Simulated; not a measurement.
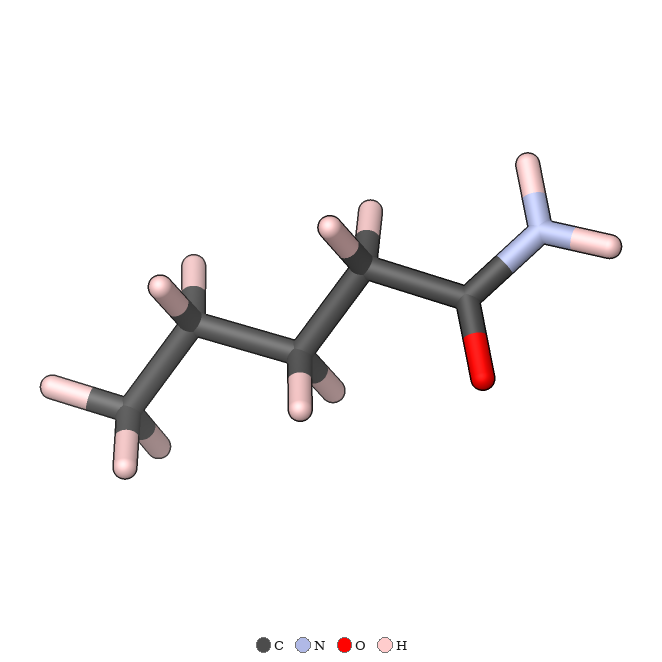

The picture shows the input geometry.

Input:

```yaml
crystal:
  periodic: [false, false, false]
  atoms:
    - {symbol: C, position_ang: [2.049652, -1.513419, -1.328629]}
    - {symbol: C, position_ang: [0.973038, -1.310967, -0.276909]}
    - {symbol: C, position_ang: [0.349752, 0.073172, -0.334572]}
    - {symbol: C, position_ang: [-0.731719, 0.275385, 0.710020]}
    - {symbol: C, position_ang: [-1.249369, 1.698638, 0.747615]}
    - {symbol: N, position_ang: [-2.542426, 1.831146, 1.138820]}
    - {symbol: O, position_ang: [-0.559564, 2.657024, 0.471692]}
    - {symbol: H, position_ang: [1.643367, -1.389345, -2.336283]}
    - {symbol: H, position_ang: [2.856700, -0.785618, -1.208782]}
    - {symbol: H, position_ang: [2.488910, -2.511661, -1.267795]}
    - {symbol: H, position_ang: [0.192235, -2.071205, -0.399647]}
    - {symbol: H, position_ang: [1.397924, -1.473355, 0.720822]}
    - {symbol: H, position_ang: [1.115412, 0.840888, -0.195369]}
    - {symbol: H, position_ang: [-0.071912, 0.246709, -1.330958]}
    - {symbol: H, position_ang: [-0.327204, 0.062576, 1.707665]}
    - {symbol: H, position_ang: [-1.557417, -0.427715, 0.556834]}
    - {symbol: H, position_ang: [-2.919017, 2.757230, 1.242664]}
    - {symbol: H, position_ang: [-3.108364, 1.040517, 1.382811]}
basis:
  gaussian: {orbitals: def2-SVP}
hamiltonian: {xc: {name: PBE}}
md: {timestep: 0.5 fs, n_steps: 30, ensemble: nvt_langevin, temperature: 500, initial_velocities: maxwell_boltzmann, friction: 0.01, seed: 453}
```

It was started with:

```sh
dft run in.yaml --threads 2 --pin off --events-out ev --progress --plain --max-ram 32768MiB --backend cpu
```

Output (its end):

```
mean field -8884.01759773 eV, -326.4816249133 hartree, gradient 3.1e-5 eV, S^2 0.000000; 1 other end points of the search recorded, 0 dependent functions left out
the calculation of the forces begins
reference -8884.01763634 eV, -326.4816263322 hartree; 28, 28 occupied and 125, 125 virtual orbitals, 1743 factors
md step    30: t =    15.00 fs  T =   368.6 K  F+E_penalty+E_count = -8884.01759773 eV  E_kin = 0.857653 eV  (33 SCF iters)
Total energy: -8884.01763634 eV, -326.4816263322 hartree
Atom 0 at     2.084208    -1.456680    -1.389344 Å, force     0.714507     1.081665     0.316801 eV/Å
Atom 1 at     1.063237    -1.185989    -0.254640 Å, force    -0.151129    -0.224531    -2.583874 eV/Å
Atom 2 at     0.301411     0.146309    -0.417232 Å, force    -0.684599    -1.756367     0.690082 eV/Å
Atom 3 at    -0.736477     0.246988     0.724926 Å, force     1.431289    -0.694106     0.611798 eV/Å
Atom 4 at    -1.246357     1.672889     0.789918 Å, force    -1.993717    -2.160348     0.842607 eV/Å
Atom 5 at    -2.622576     1.683685     1.062884 Å, force     0.742033     1.784061    -0.250122 eV/Å
Atom 6 at    -0.534541     2.630942     0.621608 Å, force     0.289539     1.453703    -0.123228 eV/Å
Atom 7 at     1.630253    -1.613953    -2.371857 Å, force    -0.560814    -0.221660    -0.339887 eV/Å
Atom 8 at     2.798774    -0.591025    -1.594013 Å, force    -0.495707    -0.533496     0.515454 eV/Å
Atom 9 at     2.705173    -2.338349    -1.173972 Å, force     0.175700    -0.249201     0.068179 eV/Å
Atom 10 at     0.440583    -2.100022    -0.189079 Å, force    -0.618475     0.112495    -0.197685 eV/Å
Atom 11 at     1.534604    -1.198577     0.695006 Å, force     1.099357     0.262208     1.577508 eV/Å
Atom 12 at     1.014238     0.919042    -0.170030 Å, force     0.559017     0.958567    -0.379843 eV/Å
Atom 13 at    -0.148105     0.292542    -1.430079 Å, force     0.193236    -0.018802     0.243913 eV/Å
Atom 14 at    -0.035278     0.024367     1.667621 Å, force    -1.763329     0.334232    -1.201659 eV/Å
Atom 15 at    -1.587150    -0.505569     0.635704 Å, force     0.834458     0.436073     0.223343 eV/Å
Atom 16 at    -3.056328     2.617630     1.138206 Å, force     0.017802    -0.441204     0.029401 eV/Å
Atom 17 at    -3.198977     0.869705     1.260349 Å, force     0.210834    -0.123289    -0.042790 eV/Å
Dipole moment:    -0.529286    -0.411900     0.147759 e Å
```

The calculation finished and met its thresholds.

The run behind this (18 atoms in its input) took 1.8 min (wall time) on 2 threads of AMD EPYC 7R13. The host was shared, and the program was a development build.
